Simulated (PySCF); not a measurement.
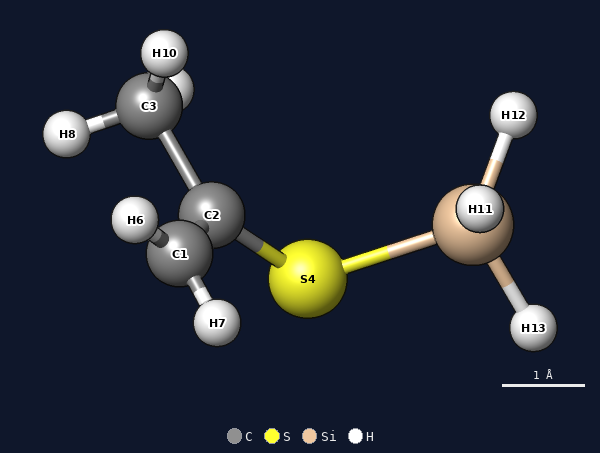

Fig. 1: The structure (ball-and-stick view, seen at a tilt; atoms are numbered from 1 in the order of the input). Bond lengths as drawn: C–C 1.28 to 1.59 Å, C–H 1.04 to 1.07 Å, C–S 1.73 Å, H–Si 1.49 to 1.55 Å and S–Si 2.17 Å.

**C3H8SSi: NMR shielding calculation**

C3H8SSi, SMILES C=C(C)S[SiH3], computed with GIAO PBE0/pcSseg-1 NMR shielding, non-relativistic, gas phase (PySCF 2.14.0).

The geometry comes from this level: GFN2-xTB, MD frame at 625 fs, 600 K. It belongs to a series of runs on one base structure; here: MD frame at 625 fs, 600 K. Figures and captions count atoms from 1; the log counts them from 0 in places.

**The program's output**
```
coarse grid: 11472 points
cycle   1  E = -806.2328723548  dE =  4.121e-01  |g| = 3.866e-01  |ddm| = 3.225e+00
cycle   2  E = -806.2227721934  dE =  1.010e-02  |g| = 4.331e-01  |ddm| = 8.334e-01
cycle   3  E = -806.2732559590  dE = -5.048e-02  |g| = 5.557e-02  |ddm| = 4.914e-01
cycle   4  E = -806.2739170803  dE = -6.611e-04  |g| = 3.086e-02  |ddm| = 9.054e-02
cycle   5  E = -806.2741533092  dE = -2.362e-04  |g| = 6.733e-03  |ddm| = 3.542e-02
cycle   6  E = -806.2741655681  dE = -1.226e-05  |g| = 2.518e-03  |ddm| = 1.282e-02
cycle   7  E = -806.2741670233  dE = -1.455e-06  |g| = 3.802e-04  |ddm| = 2.466e-03
final grid: 100272 points
cycle   8  E = -806.3074910020  dE = -2.405e-05  |g| = 7.115e-03  |ddm| = 2.237e-02
cycle   9  E = -806.3074855790  dE =  5.423e-06  |g| = 8.320e-03  |ddm| = 1.529e-02
cycle  10  E = -806.3075032998  dE = -1.772e-05  |g| = 5.501e-04  |ddm| = 9.621e-03
cycle  11  E = -806.3075033746  dE = -7.479e-08  |g| = 2.114e-04  |ddm| = 1.034e-03
cycle  12  E = -806.3075033849  dE = -1.036e-08  |g| = 6.788e-05  |ddm| = 2.414e-04
cycle  13  E = -806.3075033861  dE = -1.141e-09  |g| = 2.043e-05  |ddm| = 9.185e-05
cycle  14  E = -806.3075033862  dE = -1.071e-10  |g| = 4.768e-06  |ddm| = 2.272e-05
```

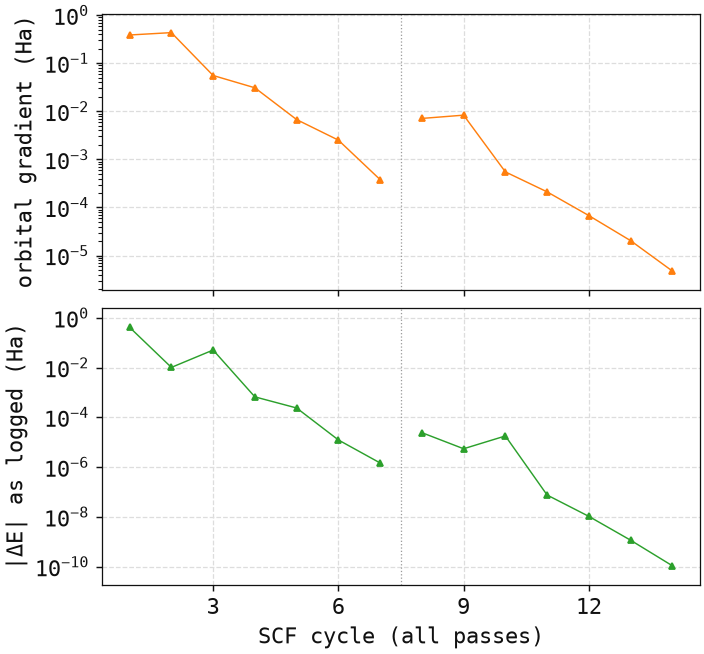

Fig. 2: Convergence of the self-consistent field: orbital gradient and size of the energy change against the SCF cycle. The dotted line marks the change from a coarse to the final integration grid. The first 7 cycles use a coarse grid, the final grid takes over at cycle 8, and the field converges after 14 cycles in all.

```
converged SCF energy = -806.3075033862

GIAO shielding tensors (ppm)
atom      isotropic    diamagn.    paramagn.     s11        s22        s33       span
  0 C       58.876     257.568    -198.691    -47.295     71.269    152.656    199.951
  1 C       45.273     257.259    -211.987    -69.747     65.018    140.546    210.293
  2 C      157.024     247.121     -90.097    125.755    152.162    193.156     67.401
  3 S      607.065    1060.046    -452.981    469.152    491.717    860.325    391.172
  4 Si     391.490     879.139    -487.649    320.401    381.580    472.489    152.088
  5 H       26.141      32.210      -6.069     24.126     25.409     28.887      4.762
  6 H       26.791      34.149      -7.359     23.511     25.185     31.676      8.165
  7 H       29.482      28.480       1.001     25.211     29.027     34.208      8.997
  8 H       30.570      29.730       0.840     26.092     30.841     34.777      8.685
  9 H       29.414      29.950      -0.536     25.832     28.522     33.889      8.057
 10 H       25.994      29.370      -3.375     22.785     24.910     30.289      7.504
 11 H       26.149      28.822      -2.672     22.676     24.259     31.513      8.837
 12 H       26.088      28.422      -2.334     22.269     24.171     31.823      9.554
```

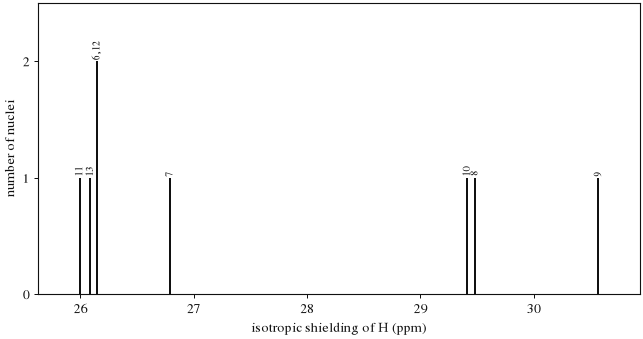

Fig. 3: Isotropic shieldings of the hydrogen nuclei in this fixed geometry, labelled by atom number; shielding grows to the right, so chemical shift grows to the left. The least shielded is H11 (26.0 ppm), the most shielded H9 (30.6 ppm).

The run was set up as follows.

**Input**
```
{"job": {"kind": "nmr", "xc": "PBE0", "basis": "pcSseg-1", "pop": false}, "charge": 0, "multiplicity": 1}
C     -1.119500    -0.975000     2.568600
C     -1.445300    -0.914000     1.333100
C     -2.968800    -0.493100     1.134700
S     -0.364400    -1.312700     0.048100
Si     0.749900     0.404700    -0.679300
H     -1.569600    -0.610900     3.437900
H     -0.123600    -1.176000     2.862800
H     -3.463300    -1.274200     1.674400
H     -3.184500    -0.651800     0.104800
H     -3.038900     0.436700     1.641300
H      1.088800     1.261000     0.563500
H      0.113000     1.469900    -1.506100
H      2.001400    -0.308400    -1.143700
```

The first line tells a small driver script what to run in PySCF; the rest is the geometry in Å.

Run as:
```bash
OMP_NUM_THREADS=1 python <driver script> task.json out
```

**Key numbers**

- outcome: converged
- total energy: −806.307503 hartree
- HOMO: −7.03 eV
- LUMO: −0.70 eV
- dipole moment: 1.38 D
- isotropic shielding, C: 45.3 to 157.0 ppm
- isotropic shielding, S: 607.1 ppm
- isotropic shielding, Si: 391.5 ppm
- isotropic shielding, H: 26.0 to 30.6 ppm
- hardware: 1 CPU thread, shared host
- wall time: 33 s
- peak memory: 0.72 GiB
